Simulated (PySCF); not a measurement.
**Excited-state calculation, with input and output: P$_{4}$**

- system: P$_{4}$ (phosphorus tetramer)
- method: TDDFT PBE0/aug-cc-pVDZ, vertical, gas phase, core orbitals frozen in the response (PySCF 2.14.0)

The geometry comes from this level: PBE0-D3(BJ)/def2-SVP.

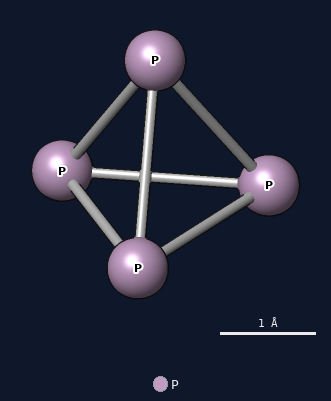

**Figure 1.** The structure as given in the input (ball-and-stick view, seen on its broad side).

### Input file
```
{"job": {"kind": "uv", "xc": "PBE0", "basis": "aug-cc-pVDZ"}, "charge": 0, "multiplicity": 1}
P      1.235819    -0.202008    -0.532006
P     -0.450430     1.204570    -0.381749
P     -0.827299    -0.963205    -0.455703
P      0.079911    -0.064727     1.336447
```

The first line tells a small driver script what to run in PySCF; the rest is the geometry in Å.

Machine: 1 CPU thread, shared host.

Launch command:
```bash
OMP_NUM_THREADS=1 python <driver script> task.json out
```

### Output
```
coarse grid: 6496 points
cycle   1  E = -1364.9513192494  dE =  6.871e-01  |g| = 7.794e-02  |ddm| = 3.939e+00
cycle   2  E = -1364.9526331612  dE = -1.314e-03  |g| = 3.963e-02  |ddm| = 2.826e-01
cycle   3  E = -1364.9530528904  dE = -4.197e-04  |g| = 2.089e-02  |ddm| = 9.823e-02
cycle   4  E = -1364.9532041785  dE = -1.513e-04  |g| = 1.031e-03  |ddm| = 4.837e-02
cycle   5  E = -1364.9532045971  dE = -4.187e-07  |g| = 6.665e-04  |ddm| = 5.186e-03
final grid: 47704 points
cycle   6  E = -1364.9724759021  dE = -5.916e-06  |g| = 1.949e-03  |ddm| = 4.618e-02
cycle   7  E = -1364.9724731268  dE =  2.775e-06  |g| = 3.347e-03  |ddm| = 1.147e-02
cycle   8  E = -1364.9724772712  dE = -4.144e-06  |g| = 4.921e-04  |ddm| = 6.840e-03
cycle   9  E = -1364.9724773556  dE = -8.443e-08  |g| = 1.132e-04  |ddm| = 1.292e-03
cycle  10  E = -1364.9724773601  dE = -4.552e-09  |g| = 8.161e-06  |ddm| = 2.220e-04
cycle  11  E = -1364.9724773602  dE = -2.933e-11  |g| = 9.596e-07  |ddm| = 3.196e-05
```

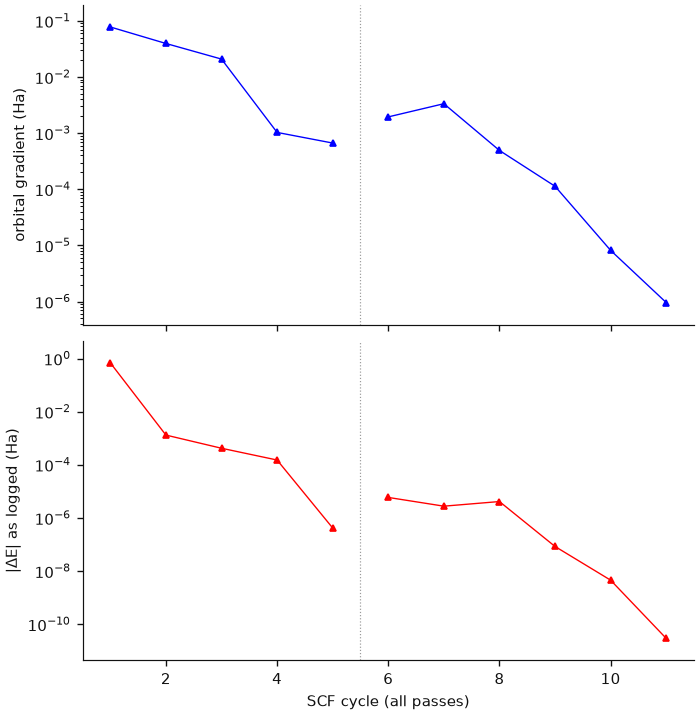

**Figure 2.** Convergence of the self-consistent field: orbital gradient and size of the energy change against the SCF cycle. The dotted line marks the change from a coarse to the final integration grid. The first 5 cycles use a coarse grid, the final grid takes over at cycle 6, and the field converges after 11 cycles in all.

```
converged SCF energy = -1364.9724773602

Static polarisability (au): isotropic 90.688, principal 90.666 90.695 90.704

Singlet excitations
state   eV       nm        f      main configurations
  1   5.2736    235.1   0.00000   H->L+2 0.56, H->L 0.34
  2   5.2767    235.0   0.00000   H-1->L+1 0.42, H-1->L 0.19, H->L+2 0.19
  3   5.2768    235.0   0.00000   H-1->L 0.34, H-1->L+1 0.25, H->L+1 0.20
  4   5.4905    225.8   0.00001   H->L+3 0.53, H-1->L+4 0.17, H->L+4 0.14
  5   5.4909    225.8   0.00001   H->L+4 0.56, H-1->L+3 0.20, H->L+3 0.10
  6   5.4979    225.5   0.00000   H-1->L+5 0.86
  7   5.6176    220.7   0.01694   H-1->L+4 0.25, H->L+3 0.24, H->L+5 0.21
  8   5.6183    220.7   0.01663   H-1->L+3 0.47, H->L+4 0.19, H->L 0.12
  9   5.6197    220.6   0.01698   H->L+5 0.47, H-1->L+4 0.28, H-1->L 0.11
 10   5.8261    212.8   0.01554   H->L+1 0.43, H-1->L+4 0.17, H-1->L 0.14

Triplet excitations (Tamm-Dancoff, eV): 4.5709 4.5716 4.5765 4.8927
```

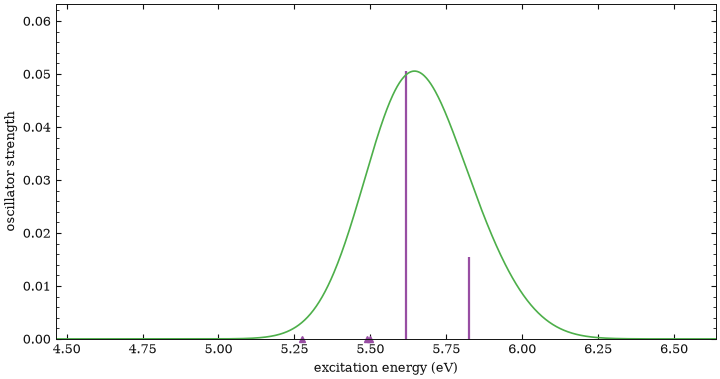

**Figure 3.** Computed excitations as sticks (degenerate states added up, dark ones marked on the axis), with a Gaussian envelope of 0.35 eV full width at half maximum, scaled to the tallest. Of the 10 states the lowest lies at 5.28 eV (f = 0.000); the strongest line is at 5.62 eV, or 221 nm (f = 0.051, summed over 3 states that lie within 0.004 eV).

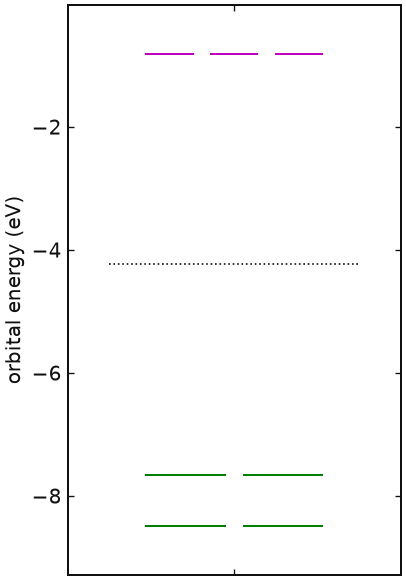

**Figure 4.** Orbital energies near the frontier; the dotted line parts filled from empty levels, and levels within 0.02 eV of each other stand side by side. Highest filled −7.65 eV, lowest empty −0.82 eV, 6.83 eV apart.

### Key numbers

```tsv
quantity	value
outcome	converged
total energy	−1364.972477 hartree
HOMO	−7.65 eV
LUMO	−0.82 eV
dipole moment	0.00 D
mean polarisability	90.69 a.u.
lowest singlet excitation	5.27 eV
wall time	3.4 s
peak memory	0.48 GiB
```

Hardware: one thread of Intel Xeon 6975P-C. The machine was shared with other jobs.
